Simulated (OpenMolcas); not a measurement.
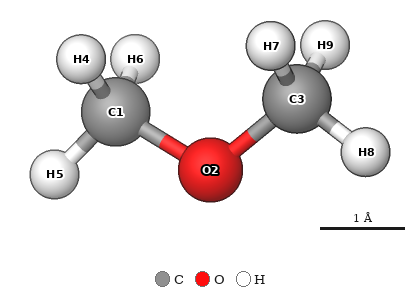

*The structure as given in the input (ball-and-stick view, seen at a tilt; atoms are numbered from 1 in the order of the input).*

Bond lengths as drawn: C–H 1.09 to 1.10 Å and C–O 1.40 Å.

## Single-point calculation, with input and output: C2H6O (part 1 of 3)

System: C2H6O, SMILES COC.
Method: CASPT2/ANO-R1, sfX2C (OpenMolcas 26.06).

The geometry comes from this level: GFN2-xTB.

Input file
```
* C2H6O CASPT2
>>> EXPORT MOLCAS_PRINT=2
&GATEWAY
XBAS
C.ANO-R1
O.ANO-R1
H.ANO-R1
End of Basis
ZMAT
C1
O2 1 1.403866
C3 2 1.403574 1 112.90203
H4 1 1.097491 2 111.26406 3 -60.35845
H5 1 1.087931 4 109.45212 2 117.68235
H6 1 1.097638 5 109.4657 4 -118.93002
H7 3 1.097684 2 111.30105 1 60.59166
H8 3 1.08811 7 109.4527 2 -117.73572
H9 3 1.097835 8 109.44115 7 118.88389
End of ZMAT
RICD
FINITE
RX2C
&SEWARD
&RASSCF
FILEORB
$CurrDir/step2.RasOrb
SPIN
1
NACTEL
4 0 0
INACTIVE
11
RAS2
5
ORBLISTING
Few
PRWF
0.01
&CASPT2
IPEA
0.25
SIG1
0.2
```

Machine: 1 thread of Arm Neoverse V1, 24 GiB of memory available, shared host.

Launch command:
```bash
export MOLCAS_MEM=1860
pymolcas step7.inp > step7.log
```

Log
```
--- Start Module: gateway ---

                                              &GATEWAY

                       available to each process: 1.9 GB of memory, 1 thread

++    Symmetry information:
      ---------------------

                    Character Table for C1

                             E
                    a        1  x, y, xy, Rz, z, xz, Ry, yz, Rx, I
--

++    Basis set information:
      ----------------------

      Basis set label: C.ANO-R...3S2P1D.

      Electronic valence basis set:
      ------------------
      Associated Effective Charge   6.000000 au
      Associated Actual Charge      6.000000 au
      Nuclear Model: Finite nucleus - Gaussian distribution
        Gaussian exponent, Xi/bohr**(-2):  6.80775E+08

      Shell  nPrim  nBasis  Cartesian Spherical Contaminant
         s      12       3        X
         p       7       2        X
         d       3       1                 X

      Basis set label: O.ANO-R...3S2P1D.

      Electronic valence basis set:
      ------------------
      Associated Effective Charge   8.000000 au
      Associated Actual Charge      8.000000 au
      Nuclear Model: Finite nucleus - Gaussian distribution
        Gaussian exponent, Xi/bohr**(-2):  5.86314E+08

      Shell  nPrim  nBasis  Cartesian Spherical Contaminant
         s      13       3        X
         p       8       2        X
         d       4       1                 X

      Basis set label: C.ANO-R...3S2P1D.

      Electronic valence basis set:
      ------------------
      Associated Effective Charge   6.000000 au
      Associated Actual Charge      6.000000 au
      Nuclear Model: Finite nucleus - Gaussian distribution
        Gaussian exponent, Xi/bohr**(-2):  6.80775E+08

      Shell  nPrim  nBasis  Cartesian Spherical Contaminant
         s      12       3        X
         p       7       2        X
         d       3       1                 X

      Basis set label: H.ANO-R...2S1P.

      Electronic valence basis set:
      ------------------
      Associated Effective Charge   1.000000 au
      Associated Actual Charge      1.000000 au
      Nuclear Model: Finite nucleus - Gaussian distribution
        Gaussian exponent, Xi/bohr**(-2):  2.12482E+09

      Shell  nPrim  nBasis  Cartesian Spherical Contaminant
         s       7       2        X
         p       4       1        X
--

++    Molecular structure info:
      -------------------------

                    ************************************************
                    **** Cartesian Coordinates / bohr, angstrom ****
                    ************************************************

     Center  Label                x              y              z                     x              y              z
        1      C1               0.000000       0.000000       0.000000              0.000000       0.000000       0.000000
        2      O2               0.000000       0.000000       2.652922              0.000000       0.000000       1.403866
        3      C3               2.443288       0.000000       3.685110              1.292933       0.000000       1.950076
        4      H4               0.955890       1.679832      -0.752155              0.505835       0.888929      -0.398023
        5      H5              -1.969093       0.010593      -0.590974             -1.041999       0.005606      -0.312730
        6      H6               0.938875      -1.688959      -0.753913              0.496831      -0.893759      -0.398953
        7      H7               3.506723       1.683582       3.104186              1.855678       0.890913       1.642665
        8      H8               2.222233       0.001310       5.729422              1.175955       0.000693       3.031880
        9      H9               3.505849      -1.685299       3.106552              1.855215      -0.891822       1.643917

                    ***************************************
                    *    InterNuclear Distances / bohr    *
                    ***************************************

               1 C1            2 O2            3 C3            4 H4            5 H5            6 H6
    1 C1       0.000000
    2 O2       2.652922        0.000000
    3 C3       4.421503        2.652370        0.000000
    4 H4       2.073957        3.915369        4.972274        0.000000
    5 H5       2.055892        3.794773        6.144438        3.371626        0.000000
    6 H6       2.074235        3.916707        4.982044        3.368835        3.372136        0.000000
    7 H7       4.976698        3.916017        2.074322        4.623650        6.814518        5.731737
    8 H8       6.145291        3.795151        2.056230        6.814096        7.583845        6.821851
    9 H9       4.978140        3.916247        2.074607        5.719792        6.820758        4.636007

               7 H7            8 H8            9 H9
    7 H7       0.000000
    8 H8       3.372212        0.000000
    9 H9       3.368882        3.372205        0.000000

                    *******************************************
                    *    InterNuclear Distances / angstrom    *
                    *******************************************

               1 C1            2 O2            3 C3            4 H4            5 H5            6 H6
    1 C1       0.000000
    2 O2       1.403866        0.000000
    3 C3       2.339759        1.403574        0.000000
    4 H4       1.097491        2.071924        2.631214        0.000000
    5 H5       1.087931        2.008107        3.251496        1.784188        0.000000
    6 H6       1.097638        2.072632        2.636384        1.782710        1.784458        0.000000
    7 H7       2.633555        2.072267        1.097684        2.446730        3.606088        3.033104
    8 H8       3.251948        2.008308        1.088110        3.605865        4.013198        3.609968
    9 H9       2.634318        2.072389        1.097835        3.026784        3.609390        2.453269

               7 H7            8 H8            9 H9
    7 H7       0.000000
    8 H8       1.784498        0.000000
    9 H9       1.782735        1.784494        0.000000

                    **************************************
                    *    Valence Bond Angles / degree    *
                    **************************************
                          Atom centers                 Phi
                      2 O2       1 C1       4 H4       111.26
                      2 O2       1 C1       5 H5       106.71
                      2 O2       1 C1       6 H6       111.31
                      4 H4       1 C1       5 H5       109.45
                      4 H4       1 C1       6 H6       108.61
                      5 H5       1 C1       6 H6       109.47
                      1 C1       2 O2       3 C3       112.90
                      2 O2       3 C3       7 H7       111.30
                      2 O2       3 C3       8 H8       106.73
                      2 O2       3 C3       9 H9       111.30
                      7 H7       3 C3       8 H8       109.45
                      7 H7       3 C3       9 H9       108.58
                      8 H8       3 C3       9 H9       109.44

           ***************************************************************
           *              Valence Dihedral Angles / degree               *
           ***************************************************************
                    Atom centers                       Phi1     Phi2     Theta
           3 C3       2 O2       1 C1       4 H4        112.90   111.26   -60.36
           3 C3       2 O2       1 C1       5 H5        112.90   106.71  -179.69
           3 C3       2 O2       1 C1       6 H6        112.90   111.31    60.93
           1 C1       2 O2       3 C3       7 H7        112.90   111.30    60.59
           1 C1       2 O2       3 C3       8 H8        112.90   106.73   179.96
           1 C1       2 O2       3 C3       9 H9        112.90   111.30   -60.68
--

            Nuclear Potential Energy             84.18101535 au

--- Stop Module: gateway /rc=_RC_ALL_IS_WELL_ ---

--- Start Module: seward ---

                                              &SEWARD

                       available to each process: 1.9 GB of memory, 1 thread

               SEWARD will generate:
                  Multipole Moment integrals up to order  2
                  Kinetic Energy integrals
                  Nuclear Attraction integrals (finite nuclei - Gaussian type)
                  One-Electron Hamiltonian integrals
                  Velocity integrals
                  Relativistic X2C integrals
                  Orbital angular momentum around (  0.8373   0.0000   2.0975 )
                  Velocity quadrupole around (  0.8373   0.0000   2.0975 )
                  RI decomposed two-electron repulsion integrals stored Cholesky style
                   - acCD auxiliary basis
                   - CD Threshold:   1.00E-04

                   Integrals are discarded if absolute value <: 1.00E-14
                   Integral cutoff threshold is set to       <: 1.00E-16

            Nuclear Potential Energy             84.18101535 au

      Basis set specifications :
      Symmetry species         a
      Basis functions           72

--- Stop Module: seward /rc=_RC_ALL_IS_WELL_ ---
--- Module seward spent 1 second ---

--- Start Module: rasscf ---

                                              &RASSCF

                       available to each process: 1.9 GB of memory, 1 thread

      Header of the ONEINT file:
      --------------------------

      OrdInt status: non-squared

      Cartesian coordinates in angstrom:
      -----------------------------------------------------
      No.  Label        X            Y            Z
      -----------------------------------------------------
       1   C1         0.00000000   0.00000000   0.00000000
       2   O2         0.00000000   0.00000000   1.40386600
       3   C3         1.29293253   0.00000000   1.95007607
       4   H4         0.50583498   0.88892901  -0.39802348
       5   H5        -1.04199927   0.00560562  -0.31272985
       6   H6         0.49683103  -0.89375851  -0.39895343
       7   H7         1.85567778   0.89091314   1.64266473
       8   H8         1.17595493   0.00069331   3.03187972
       9   H9         1.85521540  -0.89182175   1.64391658
      -----------------------------------------------------
      Nuclear repulsion energy =   84.18101535

++    Wave function specifications:
      -----------------------------

      Number of closed shell electrons          22
      Number of electrons in active shells       4
      Max number of holes in RAS1 space          0
      Max nr of electrons in RAS3 space          0
      Number of inactive orbitals               11
      Number of active orbitals                  5
      Number of secondary orbitals              56
      Spin quantum number                      0.0
      State symmetry                             1
--

++    Orbital specifications:
      -----------------------

      Symmetry species                           1
                                                 a
      Frozen orbitals                            0
      Inactive orbitals                         11
      Active orbitals                            5
      RAS1 orbitals                              0
      RAS2 orbitals                              5
      RAS3 orbitals                              0
      Secondary orbitals                        56
      Deleted orbitals                           0
      Number of basis functions                 72
--

++    CI expansion specifications:
      ----------------------------

      Number of CSFs                            50
      Number of spin combinations               55
      Number of determinants                   100
      Number of root(s) required                 1
      Root chosen for geometry opt.              1
      CI root used                               1

      highest root included in the CI            1
      max. size of the explicit Hamiltonian     50
--

++    Optimization specifications:
      ----------------------------

      RASSCF algorithm: LK RI/DF
      Maximum number of macro iterations       200
      Maximum number of SX iterations          100
      Threshold for RASSCF energy            1.000E-08
      Threshold for max MO rotation          1.000E-01
      Threshold for max BLB element          1.000E-04
      Level shift parameter                  5.000E-01
      Make Quasi-Newton update
--

      The MO-coefficients are taken from the file:
      step2.RasOrb
      Title: RASSCF average (pseudo-natural) orbitals

      Total molecular charge    0.00

      ************************************************************************************************************************
      *                                            Wave function control section                                             *
      ************************************************************************************************************************

                                         RASSCF iterations: Energy and convergence statistics
                                         ----------------------------------------------------
```

The OpenMolcas run behind this (9 atoms in its input) took 4.8 s of wall time on one thread of Arm Neoverse V1. The machine was shared, so the time is rough.
